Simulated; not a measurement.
**1T-BiSI monolayer in a perpendicular field**

Aim: how the 1T-BiSI monolayer screens a field along its normal, and what the field does to its bands. A positive field points along +c.

Program: an electronic-structure code. Level of theory: plane-wave DFT, PBE-D3(BJ), built-in PAW, in the first sound run; inputs show where later runs differ. Results are calculated unless marked as measured.

## 1. Starting point

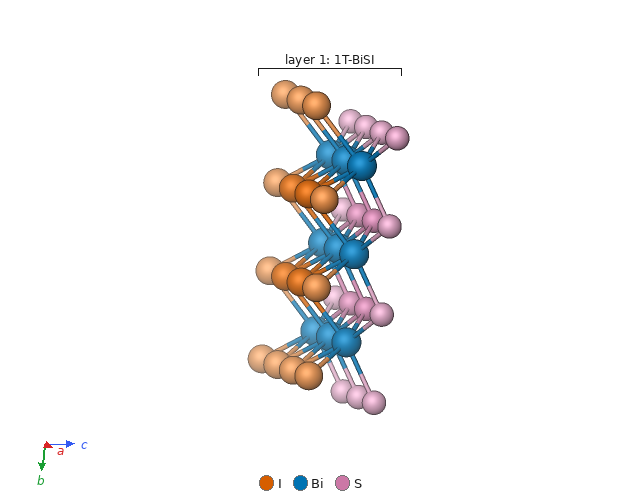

The cell as given, from the side, with the c axis across the page (iodine orange, bismuth blue, sulfur pink). 2×2×1 cells are drawn. Some periodic images of atoms are drawn too.

The cell holds 3 atoms: 1 I, 1 Bi and 1 S. Cell: a = 4.237 Å, b = 4.237 Å, c = 36.971 Å, α = 90.0°, β = 90.0°, γ = 120.0°. Vacuum lies along c.

## 2. Relaxing the slab

The starting cell is a guess, so the in-plane lattice and the atoms are relaxed first, with the slab cut off from its images along the normal.

Contents of input.yaml:

```yaml
crystal:
  lattice:
    - [4.237, 0.0, 0.0]
    - [-2.1185, 3.6693496358, 0.0]
    - [0.0, 0.0, 36.9712880095]
  atoms:
    - { symbol: I, position: [0.6666666667, 0.3333333333, 0.4598162768] }
    - { symbol: Bi, position: [0.0, 0.0, 0.5098325257] }
    - { symbol: S, position: [0.3333333333, 0.6666666667, 0.5401837232] }
  periodic: [true, true, false]
kpoints:
  mp_grid: { grid: [12, 12, 1] }
hamiltonian:
  xc: pbe
  dispersion: d3bj
scf:
  occupations: { method: fermi_dirac, width: 0.05 }
  convergence: { dr2_threshold: 1.0e-09 }
relax:
  f_tol: 0.004
  max_steps: 90
  cell: {}
output:
  write_potential: true
  write_density: true
  volumetric_format: npy
```

Command:

```console
$ dft run input.yaml --threads 4 --pin off --max-ram 6144MiB --backend cpu --events-out ev --progress --plain --runs-dir out
```

Numbers of over 12 decimals in the logs are rounded to 6 here.

The program printed:

```text
Warning: relax.cell: scf.convergence.dr2_threshold = 1e-9 eV is looser than the 1.78301521914e-10 eV advised for a relaxation that steers and ends on the stress (1e-10 eV for each atom of the cell: 3, times the square of relax.cell.stress_2d_tol = 0.05 N/m over 13.0 Å (the atoms' height at the walk's start and 5 Å past either face), 3.855e-2 GPa, over a crystal's default 0.05). What an SCF threshold leaves in a stress goes as its square root, and in the free energy as the threshold itself, and one threshold admits the most on a small cell: [figures from the program's tests cut] Set scf.convergence.dr2_threshold to 1.78301521914e-10 eV or tighter. [rest of the remark cut]
Engine: dft, x86_64-unknown-linux-gnu
Pseudopotentials: kind: paw
Pseudopotential: I, paw, valence charge 17, recommended cutoff 420 eV (normal), I.paw
Pseudopotential: Bi, paw, valence charge 15, recommended cutoff 420 eV (normal), Bi.paw
Pseudopotential: S, paw, valence charge 6, recommended cutoff 420 eV (normal), S.paw
Functional definition: PBE
  parameter kappa = 0.804
  parameter beta = 0.066725
  exchange = pbe_x(kappa = kappa, mu = beta*pi^2/3)
  correlation = pbe_c(beta = beta)
Crystal: 3 atoms, lattice volume = 574.794 Å³
Basis set: ecut = 420 eV, 11145 PW (Γ), exchange–correlation on 60×60×500 points (8 copies of the dense FFT grid, shifted against one another)
Bands: 23, of which v1, the nominal top of the filled ones, is band 19 counted from 1 (18 counted from 0)
Symmetry: 6 space group operations
Space group: P3m1 (ITA 156), of the structure as read, at distance tolerance 8.3e-5 Å
k-points: 19 of 144 (time reversal used)
Non-local potential: I, projectors of the file, l = 0: 2, l = 1: 2, l = 2: 2, l = 3: 2
Non-local potential: Bi, projectors of the file, l = 0: 2, l = 1: 2, l = 2: 2, l = 3: 2
Non-local potential: S, projectors of the file, l = 0: 2, l = 1: 2, l = 2: 2
PAW form: soft (Blöchl's): semilocal exchange-correlation on the pseudo side does not see the compensation charge
PAW one-centre angular grid: I, 590 points (default); XC on 64 Gauss nodes
PAW one-centre angular grid: Bi, 590 points (default); XC on 64 Gauss nodes
PAW one-centre angular grid: S, 110 points (default); XC on 64 Gauss nodes
Initial density: superposition of atomic densities (neutral atoms: chi_scale 0, normalization atom), corrected by the library's trained network
Initial wavefunctions: pseudopotential atomic-orbital guess
Functional: x = pbe(κ = 0.804, μ = 0.219515), c = pbe(β = 0.066725)
SCF iter   1: F=—  HF=-20813.127915 eV  |F-HF|=—  |Δ(HF+E_count)|=         —  Δρ=7.26e-4  dr2=3.02e-2  ethr=1.77e-3  ⟨swp⟩=17.8  Hψ=3782  notcnv=0
preconditioner: auto → Resta (q_TF=auto, 1.735 Å⁻¹)  ε∞=1.5  [insulator: Δε(μ)=1.532 eV  Ē_g=9.226 eV  σ=0.050 eV  W_gap=1.00  n_scr=38 (ndim 8)  ℏωp=6.6 eV  f_vac=0.812  D(μ)=0.00/eV (n_scr^D=0)  ε∞_Penn≈1.5  vacuum switching on, ρ_ref=6.2e-3 e/Å³]
SCF iter   2: F=—  HF=-20813.138376 eV  |F-HF|=—  |Δ(HF+E_count)|=   1.05e-2  Δρ=1.43e-3  dr2=1.13e-1  ethr=7.94e-5  ⟨swp⟩=5.0  Hψ=1207  notcnv=0
SCF iter   3: F=—  HF=-20813.126077 eV  |F-HF|=—  |Δ(HF+E_count)|=   1.23e-2  Δρ=2.15e-4  dr2=1.03e-3  ethr=7.94e-5  ⟨swp⟩=4.1  Hψ=735  notcnv=0
SCF iter   4: F=—  HF=-20813.126481 eV  |F-HF|=—  |Δ(HF+E_count)|=   4.05e-4  Δρ=1.09e-4  dr2=8.35e-5  ethr=2.72e-6  ⟨swp⟩=3.1  Hψ=871  notcnv=0
SCF iter   5: F=—  HF=-20813.126549 eV  |F-HF|=—  |Δ(HF+E_count)|=   6.76e-5  Δρ=3.60e-5  dr2=8.94e-6  ethr=2.20e-7  ⟨swp⟩=3.1  Hψ=854  notcnv=0
SCF iter   6: F=—  HF=-20813.126569 eV  |F-HF|=—  |Δ(HF+E_count)|=   2.00e-5  Δρ=1.06e-5  dr2=1.38e-6  ethr=2.35e-8  ⟨swp⟩=3.6  Hψ=986  notcnv=0
SCF iter   7: F=—  HF=-20813.126387 eV  |F-HF|=—  |Δ(HF+E_count)|=   1.82e-4  Δρ=3.65e-6  dr2=1.10e-7  ethr=3.62e-9  ⟨swp⟩=3.3  Hψ=852  notcnv=0
SCF iter   8: F=—  HF=-20813.126387 eV  |F-HF|=—  |Δ(HF+E_count)|=   2.64e-7  Δρ=9.73e-7  dr2=8.13e-9  ethr=2.91e-10  ⟨swp⟩=3.1  Hψ=843  notcnv=0
SCF iter   9: F=-20813.126387 eV  HF=-20813.126387 eV  |F-HF|=4.50e-9  |Δ(HF+E_count)|=   4.48e-8  Δρ=2.38e-7  dr2=2.66e-10  ethr=2.63e-12  ⟨swp⟩=13.1  Hψ=3770  notcnv=0
SCF 1 converged in 9 iterations: F = -20813.126387 eV  dr2 = 2.66e-10
  greatest PAW one-centre occupation: 0.999 electrons in one spin orbital (limit 2), on the I atom at site 0 (counted from 0), in its partial waves of l = 2
relax step   1: F+E_penalty+E_count = -20813.12638688 eV  Δ(F+E_penalty+E_count) = +0.000e0 eV  max|allowed force component| = 1.639e0 eV/Å  Δτ_max = 0.0000 Å  P = +2.335 N/m  Ω = 574.794 Å³  fix = [c, alpha, beta]  reactions: c +0.000 N/m  (9 SCF iters, accepted)
Crystal: 3 atoms, lattice volume = 577.840 Å³
Basis set: ecut = 420 eV, 11253 PW (Γ), exchange–correlation on 60×60×500 points (8 copies of the dense FFT grid, shifted against one another)
Initial density: handed on by an earlier stage of this run
Initial wavefunctions: those handed on with the density
iter 1 solved again at ethr=5.61e-4 eV; its pass at ethr=3.10e-3 eV (dr2=2.13e-1 eV) is discarded
SCF iter   1: F=—  HF=-20813.448660 eV  |F-HF|=—  |Δ(HF+E_count)|=         —  Δρ=2.62e-3  dr2=2.24e-1  ethr=5.61e-4  ⟨swp⟩=2.0  Hψ=3428  notcnv=0
preconditioner: auto → Resta (q_TF=auto, 1.733 Å⁻¹)  ε∞=1.5  [insulator: Δε(μ)=1.774 eV  Ē_g=8.873 eV  σ=0.050 eV  W_gap=1.00  n_scr=38 (ndim 8)  ℏωp=6.6 eV  f_vac=0.803  D(μ)=0.00/eV (n_scr^D=0)  ε∞_Penn≈1.5  vacuum switching on, ρ_ref=5.7e-3 e/Å³]
SCF iter   2: F=—  HF=-20813.517330 eV  |F-HF|=—  |Δ(HF+E_count)|=   6.87e-2  Δρ=4.08e-3  dr2=1.03e0  ethr=5.61e-4  ⟨swp⟩=6.0  Hψ=1314  notcnv=0  recentre
SCF iter   3: F=—  HF=-20813.422188 eV  |F-HF|=—  |Δ(HF+E_count)|=   9.51e-2  Δρ=1.49e-3  dr2=3.27e-2  ethr=5.61e-4  ⟨swp⟩=5.6  Hψ=1170  notcnv=0
SCF iter   4: F=—  HF=-20813.417239 eV  |F-HF|=—  |Δ(HF+E_count)|=   4.95e-3  Δρ=4.17e-4  dr2=6.52e-4  ethr=8.60e-5  ⟨swp⟩=3.4  Hψ=739  notcnv=0
SCF iter   5: F=—  HF=-20813.417163 eV  |F-HF|=—  |Δ(HF+E_count)|=   7.61e-5  Δρ=1.55e-4  dr2=9.30e-5  ethr=1.72e-6  ⟨swp⟩=3.7  Hψ=975  notcnv=0
SCF iter   6: F=—  HF=-20813.417183 eV  |F-HF|=—  |Δ(HF+E_count)|=   1.92e-5  Δρ=3.98e-5  dr2=1.24e-5  ethr=2.45e-7  ⟨swp⟩=3.1  Hψ=925  notcnv=0
SCF iter   7: F=—  HF=-20813.417178 eV  |F-HF|=—  |Δ(HF+E_count)|=   4.26e-6  Δρ=1.58e-5  dr2=1.34e-6  ethr=3.26e-8  ⟨swp⟩=2.7  Hψ=735  notcnv=0
SCF iter   8: F=—  HF=-20813.417000 eV  |F-HF|=—  |Δ(HF+E_count)|=   1.79e-4  Δρ=3.50e-6  dr2=1.12e-7  ethr=3.51e-9  ⟨swp⟩=3.1  Hψ=777  notcnv=0
SCF iter   9: F=—  HF=-20813.417000 eV  |F-HF|=—  |Δ(HF+E_count)|=   5.94e-8  Δρ=9.85e-7  dr2=3.88e-9  ethr=2.95e-10  ⟨swp⟩=2.9  Hψ=811  notcnv=0
[...]
SCF iter   5: F=—  HF=-20813.431628 eV  |F-HF|=—  |Δ(HF+E_count)|=   1.11e-4  Δρ=6.38e-5  dr2=5.19e-5  ethr=3.08e-6  ⟨swp⟩=2.0  Hψ=543  notcnv=0
SCF iter   6: F=—  HF=-20813.431578 eV  |F-HF|=—  |Δ(HF+E_count)|=   5.07e-5  Δρ=1.99e-5  dr2=1.51e-6  ethr=1.36e-7  ⟨swp⟩=2.8  Hψ=707  notcnv=0
SCF iter   7: F=—  HF=-20813.431399 eV  |F-HF|=—  |Δ(HF+E_count)|=   1.79e-4  Δρ=5.00e-6  dr2=3.05e-7  ethr=3.97e-9  ⟨swp⟩=3.3  Hψ=889  notcnv=0
SCF iter   8: F=—  HF=-20813.431399 eV  |F-HF|=—  |Δ(HF+E_count)|=   1.58e-8  Δρ=1.04e-6  dr2=8.36e-9  ethr=8.04e-10  ⟨swp⟩=3.2  Hψ=893  notcnv=0
SCF iter   9: F=-20813.431399 eV  HF=-20813.431399 eV  |F-HF|=2.82e-9  |Δ(HF+E_count)|=   1.01e-8  Δρ=4.00e-7  dr2=6.11e-10  ethr=2.63e-12  ⟨swp⟩=10.5  Hψ=3917  notcnv=0
SCF 3 converged in 9 iterations: F = -20813.431399 eV  dr2 = 6.11e-10
relax step   3: F+E_penalty+E_count = -20813.43139918 eV  Δ(F+E_penalty+E_count) = -1.440e-2 eV  max|allowed force component| = 2.635e-1 eV/Å  Δτ_max = 0.0659 Å  P = -1.182 N/m  Ω = 576.749 Å³  energy of the carried Pulay correction = -4.708e-5 eV  fix = [c, alpha, beta]  reactions: c -0.000 N/m  (9 SCF iters, accepted)
[...]
relax step   4: F+E_penalty+E_count = -20813.45655832 eV  Δ(F+E_penalty+E_count) = -2.516e-2 eV  max|allowed force component| = 3.924e-2 eV/Å  Δτ_max = 0.0371 Å  P = -0.694 N/m  Ω = 563.195 Å³  energy of the carried Pulay correction = +2.827e-4 eV  fix = [c, alpha, beta]  reactions: c -0.000 N/m  (10 SCF iters, accepted)
[...]
relax step   5: F+E_penalty+E_count = -20813.46670540 eV  Δ(F+E_penalty+E_count) = -1.015e-2 eV  max|allowed force component| = 6.028e-2 eV/Å  Δτ_max = 0.0368 Å  P = -0.023 N/m  Ω = 546.295 Å³  energy of the carried Pulay correction = +7.050e-4 eV  fix = [c, alpha, beta]  reactions: c -0.000 N/m  (10 SCF iters, accepted)
[...]
relax step   6: F+E_penalty+E_count = -20813.46693124 eV  Δ(F+E_penalty+E_count) = -2.258e-4 eV  max|allowed force component| = 1.185e-2 eV/Å  Δτ_max = 0.0042 Å  P = -0.015 N/m  Ω = 546.388 Å³  energy of the carried Pulay correction = +7.027e-4 eV  fix = [c, alpha, beta]  reactions: c -0.000 N/m  (8 SCF iters, accepted)
[...]
relax step   7: F+E_penalty+E_count = -20813.46694828 eV  Δ(F+E_penalty+E_count) = -1.704e-5 eV  max|allowed force component| = 2.928e-4 eV/Å  Δτ_max = 0.0012 Å  P = +0.001 N/m  Ω = 546.237 Å³  energy of the carried Pulay correction = +7.065e-4 eV  fix = [c, alpha, beta]  reactions: c +0.000 N/m  (7 SCF iters, accepted)
Initial wavefunctions: pseudopotential atomic-orbital guess (no wavefunctions were taken with the density)
iter 1 solved again at ethr=3.49e-6 eV; its pass at ethr=3.10e-3 eV (dr2=1.33e-3 eV) is discarded
SCF iter   1: F=—  HF=-20813.466301 eV  |F-HF|=—  |Δ(HF+E_count)|=         —  Δρ=2.21e-5  dr2=5.08e-7  ethr=3.49e-6  ⟨swp⟩=4.7  Hψ=5041  notcnv=0
eigensolver tolerance schedule: the retry pair's looser diagonalisation over-reported the residual by 2608.47 of it (diagonalisation noise at an unbounded share of the residual, at the tolerance the schedule requests for it); recorded, not acted on — ethr = c·dr2/N_el stays at c = 1.0e-1
preconditioner: auto → Resta (q_TF=auto, 1.750 Å⁻¹)  ε∞=1.6  [insulator: Δε(μ)=2.031 eV  Ē_g=8.830 eV  σ=0.050 eV  W_gap=1.00  n_scr=20 (ndim 8)  ℏωp=6.7 eV  f_vac=0.798  D(μ)=0.00/eV (n_scr^D=0)  ε∞_Penn≈1.6  vacuum switching on, ρ_ref=5.7e-3 e/Å³]
SCF iter   2: F=—  HF=-20813.466287 eV  |F-HF|=—  |Δ(HF+E_count)|=   1.35e-5  Δρ=1.02e-5  dr2=1.19e-7  ethr=1.34e-9  ⟨swp⟩=6.2  Hψ=1633  notcnv=0
SCF iter   3: F=—  HF=-20813.466287 eV  |F-HF|=—  |Δ(HF+E_count)|=   1.74e-7  Δρ=3.52e-6  dr2=5.17e-7  ethr=3.12e-10  ⟨swp⟩=3.7  Hψ=976  notcnv=0  recentre
SCF iter   4: F=—  HF=-20813.466287 eV  |F-HF|=—  |Δ(HF+E_count)|=   4.10e-8  Δρ=2.12e-6  dr2=9.37e-8  ethr=3.12e-10  ⟨swp⟩=3.1  Hψ=833  notcnv=0
SCF iter   5: F=—  HF=-20813.466287 eV  |F-HF|=—  |Δ(HF+E_count)|=   4.05e-9  Δρ=1.01e-6  dr2=2.32e-9  ethr=2.46e-10  ⟨swp⟩=1.7  Hψ=467  notcnv=0
SCF iter   6: F=-20813.466287 eV  HF=-20813.466287 eV  |F-HF|=1.27e-10  |Δ(HF+E_count)|=   1.28e-9  Δρ=2.38e-7  dr2=9.75e-11  ethr=2.63e-12  ⟨swp⟩=18.2  Hψ=4241  notcnv=0
SCF 8 converged in 6 iterations: F = -20813.466287 eV  dr2 = 9.75e-11
relax step   8: F+E_penalty+E_count = -20813.46628720 eV  Δ(F+E_penalty+E_count) = +6.611e-4 eV  max|allowed force component| = 4.389e-4 eV/Å  Δτ_max = 0.0000 Å  P = -0.000 N/m  Ω = 546.237 Å³  fix = [c, alpha, beta]  reactions: c -0.000 N/m  stress off target by 2.11e-4 N/m on what of the cell is left free  SCF on the basis re-selected at this cell (its energy is not comparable with the rows above)  (6 SCF iters)
basis re-selected at this cell: Δ(F+E_penalty+E_count) = +6.611e-4 eV, ΔP = -0.001 N/m vs the last step (what re-selecting the basis moved, of the pressure what is left beyond the Pulay correction that the steps carried, after the strain that the cell walked since its last selection, with what the two solves' SCF thresholds leave and, on support functions, any second-order correction that the steps lacked; it is no m [...]
WARN: The output density's exchange-correlation potential varies sharply where the density is thin. Do not read a vacuum level from v_tot or v_xc, or from such a field of the output density. On a cell that repeats whose density bears no net charge and no dipole along the vacuum's axis use v_es (v_loc + v_h of the components); under efield.dipole_correction with no amplitude use v_es + v_field, which holds any externa [...]
SCF converged after 6 iterations
Free energy (F): -20813.466287 eV
Harris-Foulkes:  -20813.466287 eV  (|F-HF|=1.27e-10)
Internal energy: -20813.466287 eV  (E = F + TS)
E sigma→0 (E₀):  -20813.466287 eV
Fermi energy:    -5.208085 eV
--- Per-component energies (eV) ---
  E_band       = -987.150993
  E_kinetic    = 594.885727
  E_local      = -70513.352684  (includes V_loc(G=0)·N_el)
  E_nonlocal   = 499.840051
  E_hartree    = 34748.875677
  E_xc         = -376.472643
  E_vxc        = -359.894503  (∫ρ·V_xc dr)
  E_paw        = -16078.627190  (= ΣΔE_a)
  E_vpaw       = -706.380059  (= ΣTr[D̂ρ^β])
  E_aug_tail   = -0.000439  (compensation charges beyond the density's cutoff)
  E_ewald      = 30312.131020
  E_disp       = -0.745806  (pairwise vdW)
  E_smearing   = -0.000000  (= −TS)
  E_closure    = 0.000000  (closes the sum)
  Σ components = -20813.466287   (vs F -20813.466287, Δ=0.00e0)
--- Forces (eV/Å), atoms counted from 1 ---
  atom   1  I      0.00000000     0.00000000    -0.00023371
  atom   2  Bi     0.00000000     0.00000000    -0.00020469
  atom   3  S      0.00000000    -0.00000000     0.00043908
  max |Σ_I F_I| component: 6.74e-7 eV/Å
--- 2D stress c σ (N/m, compression-positive) ---
       -0.000211      -0.000000       0.000000
        0.000000      -0.000211      -0.000000
        0.000000      -0.000000      -0.000000
  P = ½ c Tr σ = -0.0002 N/m
--- Band table (eV; the first three rows and the last of 19) ---
  k-point 0: bands = [... 15 lower, -7.6460, -6.7791, -6.5181, -6.5181, -4.2708, -3.3936, -3.3936, -0.7397]
  k-point 1: bands = [... 15 lower, -7.6298, -6.8712, -6.5417, -6.5087, -4.0908, -3.3771, -3.2828, -0.6268]
  k-point 2: bands = [... 15 lower, -7.7353, -7.3558, -6.6161, -6.3153, -3.9980, -3.0170, -3.0149, -0.4001]
  k-point 18: bands = [... 15 lower, -9.2096, -7.4694, -7.4550, -6.6514, -2.6844, -2.6161, -2.2347, 1.3548]
--- Relaxed structure (7 steps of the walk, 7 accepted, 1 SCFs on fresh bases) ---
  F+E_penalty+E_count = -20813.46628720 eV   max|allowed force component| = 4.389e-4 eV/Å   (the final SCF, on the basis selected at the relaxed cell)
  cell:  # Å, volume = 546.2374 Å³
    - [4.130410, -3.9446388813547914e-18, 0]
    - [-2.065205, 3.577040, 0]
    - [0, 0, 36.9712880095]
  atoms:
    - { symbol: I, position: [0.666667, 0.333333, 0.451546] }
    - { symbol: Bi, position: [9.086429845097485e-19, 0, 0.510770] }
    - { symbol: S, position: [0.333333, 0.666667, 0.547516] }
```

Wall time 20 s (4 threads of AMD EPYC 9R45, shared host); peak memory 1 GiB.

Relaxation path:

```
step  energy less that of the first step (eV)  largest force component (eV/Å)  volume (Å³)
   1                                   0.0000                          1.6394       574.79
   2                                  -0.2906                          0.3240       577.84
   3                                  -0.3050                          0.2635       576.75
   4                                  -0.3302                          0.0392       563.19
   5                                  -0.3403                          0.0603       546.29
   6                                  -0.3405                          0.0119       546.39
   7                                  -0.3406                          0.0003       546.24
  8*                                  -0.3399                          0.0004       546.24
```

Relaxation steps marked * repeat the geometry before them on a plane-wave basis chosen anew for their cell, so energy and pressure can jump there.

Forces are held to the 6 operations that the run works with; a distortion that breaks them can't arise in this run.

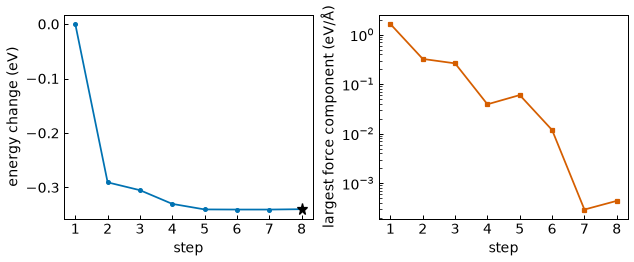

Energy and largest force along the relaxation. Stars mark steps on a basis chosen anew.

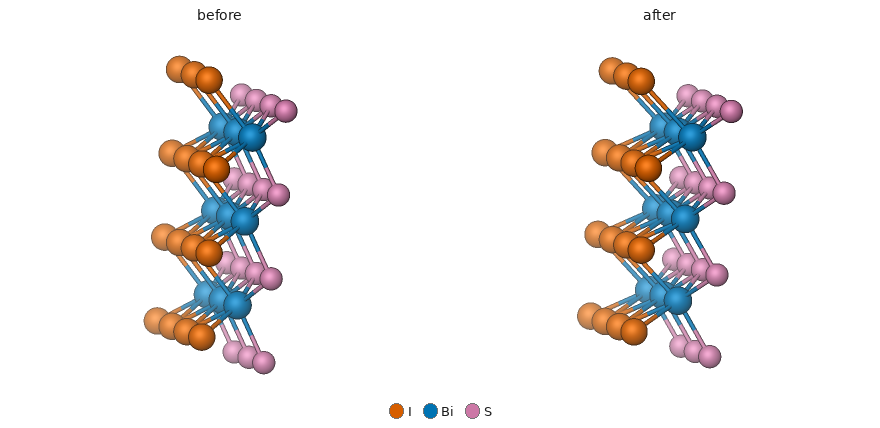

Before and after, at one scale.

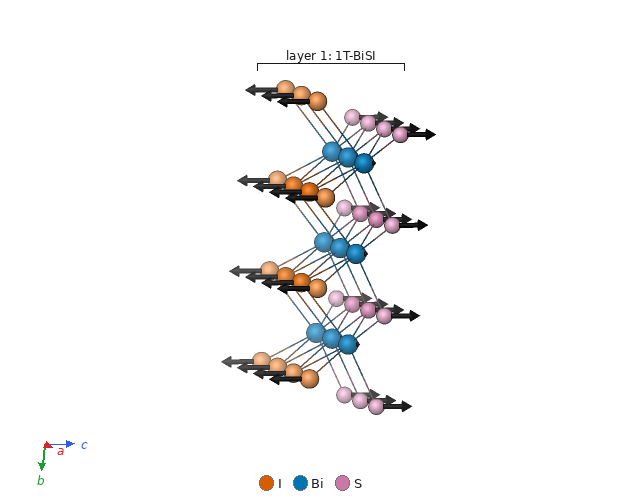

Displacements in the relaxation, exaggerated, measured against the changing cell; the longest in the cell stands for 0.31 Å. 2×2×1 cells are drawn. Some periodic images of atoms are drawn too.

```
cell as run  before  after  change
      a (Å)   4.237  4.130  -2.5 %
      b (Å)   4.237  4.130  -2.5 %
```

The atoms that moved most (Å, along periodic axes as changes of fractional coordinates times the final cell, across vacuum about the mean position):

```
atom     dx     dy      dz  length
  I1  0.000  0.000  -0.306   0.306
  S3  0.000  0.000   0.271   0.271
 Bi2  0.000  0.000   0.035   0.035
```

Final coordinates:

```xyz
3
Lattice="4.1304 0.0000 0.0000 -2.0652 3.5770 0.0000 0.0000 0.0000 36.9713" Properties=species:S:1:pos:R:3
I     2.0652    1.1923   16.6942
Bi    0.0000    0.0000   18.8838
S     0.0000    2.3847   20.2424
```

This step gave:

- gap on the k-mesh: 2.031 eV

The lattice constant a goes from 4.237 to 4.130 Å.

[end of part 1 of 4]

[Logs are printed without paths, hosts, clocks, repeated set-up lines and the standing remarks that a program may print on its own settings, such as how far it seeks lower states.]

[Hosts, paths, dates, database ids (printed as entryN), source tags and the programs' standing remarks are cut or masked in the printed files.]

[Maps of the electrostatic potential energy from the program leave out the sawtooth potential of an applied field or a dipole correction, so their vacuum need not be flat; planar profiles and work functions include it.]
